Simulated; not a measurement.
# CH₅NS (SMILES NCS): what the fields show

The calculation's input:

```
basis:
  gaussian: {orbitals: def2-TZVPD}
crystal:
  periodic: [false, false, false]
  atoms:
    - {symbol: C, position_ang: [-1.181423, -0.243672, 0.301196]}
    - {symbol: "N", position_ang: [-1.458297, -0.543267, -1.091352]}
    - {symbol: S, position_ang: [-1.014086, -1.761656, 1.297748]}
    - {symbol: H, position_ang: [-2.334482, -1.043168, -1.186667]}
    - {symbol: H, position_ang: [-1.511498, 0.307500, -1.641185]}
    - {symbol: H, position_ang: [-1.961902, 0.321431, 0.826924]}
    - {symbol: H, position_ang: [-0.258539, 0.332634, 0.359769]}
    - {symbol: H, position_ang: [-0.024482, -2.302753, 0.566589]}
output: {forces: true, orbitals: {seedname: orbitals}}
hamiltonian: {xc: pbe0}
```

Run with:

```sh
dft run input.yaml --threads 2 --pin off --max-ram 4350MiB --events-out events.jsonl --progress --plain --runs-dir runs
```

Geometry: B3LYP-D4/def2-TZVP.

Method: isolated molecule in a Gaussian basis; Kohn-Sham density functional theory, functional PBE0.

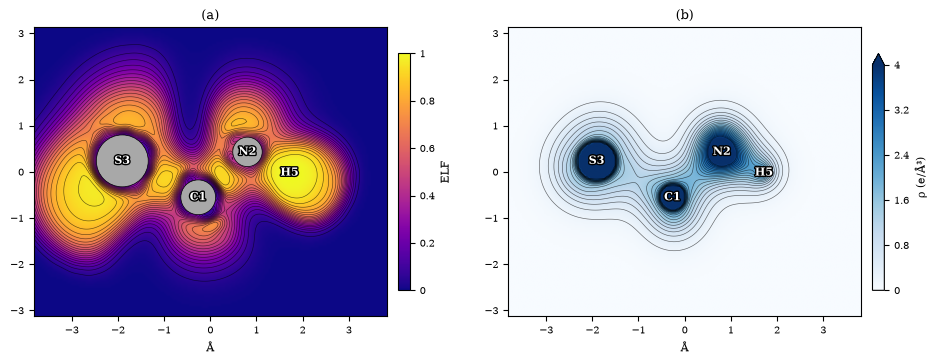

Figure 1. (a) ELF; (b) total electron density on the plane of atoms N2, C1 and S3. Grey discs cover the atomic cores in the ELF map.

Describe what can be read from this map.

Answer.
- The plane passes through C, N, S and H nuclei.
- C–N (1.45 Å): ρ is about 1.9 e/Å³ halfway; the ELF peaks at about 0.90 between the atoms (a covalent bond).
- C–S (1.82 Å): ρ is about 1.2 e/Å³ halfway; the ELF peaks at about 0.90 between the atoms: a shared electron pair.
- N–H (1.01 Å): ρ is about 2.9 e/Å³ halfway; the ELF climbs to about 1 towards the hydrogen, as it does in any bond to H (a covalent bond by its length).
- The ELF also peaks beside S3, away from the bonds: lone-pair regions.

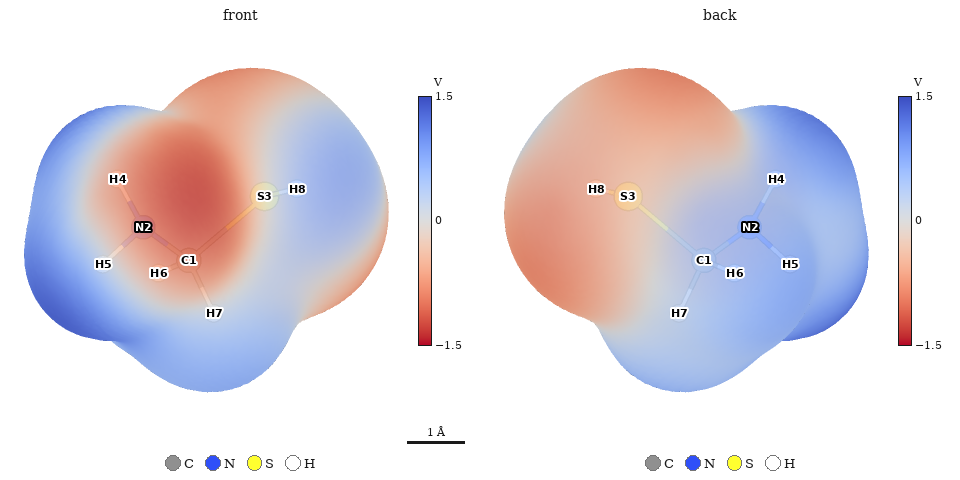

Figure 2. The electrostatic potential painted on the density surface at 0.001 e/bohr³, seen from the front and from behind; red is negative and blue positive.

Describe the electrostatic potential map.

Answer. The most negative region (about −1.2 V) lies over N2, the most positive (about +1.3 V) over H5. N2 is a likely acceptor of a hydrogen bond.

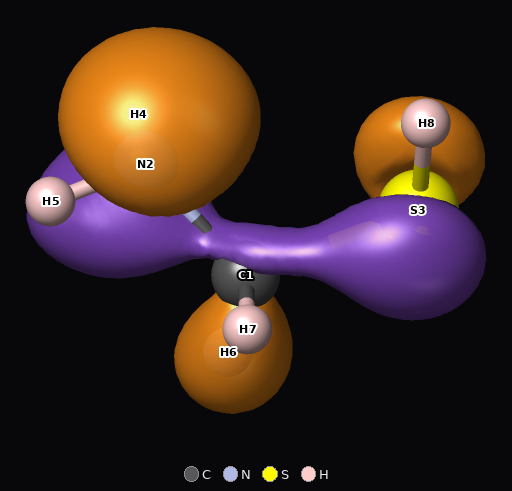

Figure 3. The HOMO−1 at ±0.15 Å⁻³ᐟ² (orange and purple are the two phases), seen across its widest extent.

Describe this orbital and give its energy.

Answer. Its weight (Hirshfeld) is mainly on N2 (about 55 %), S3 (about 20 %) and C1 (about 10 %). Its energy is −7.42 eV.

The run behind this (8 atoms in its input) took 2.2 s (wall time) on 2 threads of Arm Neoverse V2. The host was shared, and the program was a development build.
